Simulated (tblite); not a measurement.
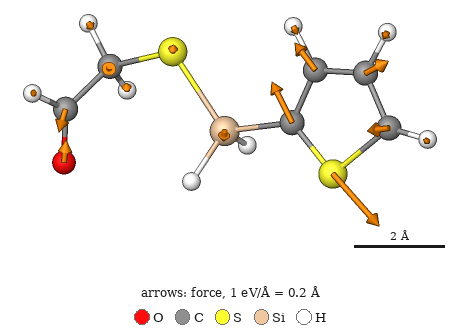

Starting geometry of C6H8OS2Si with the computed forces as orange arrows. A ball-and-stick model, seen at a tilt.

Computed with tblite 0.8.0, GFN2-xTB geometry optimisation, gas phase. 

### Is this structure relaxed? If not, where do the atoms go?

It isn't relaxed: the largest force vector, on an S atom, is 8.45 eV/Å. The final displacements have little in common with the starting forces (cosine between the two patterns 0.17). After 127 geometry steps the energy has fallen by 36.0 kcal/mol. The largest move after the best rigid fit is that of the O atom, 0.66 Å. Largest moves by element: O 0.66 Å, H 0.49 Å, C 0.33 Å, Si 0.25 Å, S 0.23 Å. Among the contacts that change: C–S 1.556 → 1.735 Å, C–S 1.869 → 1.718 Å, C–C 1.355 → 1.410 Å, C–H 1.138 → 1.088 Å. Among the angles between lasting bonds that change: C–C–S 115.6° → 100.5°, S–C–H 132.7° → 119.4°, C–C–S 98.7° → 112.1°.

Time and hardware: the GFN2-xTB geometry optimisation behind this (18 atoms in its input) took 1.4 s of wall time on one thread of Arm Neoverse V1, with a peak memory of 0.18 GiB. The host was shared with other jobs.
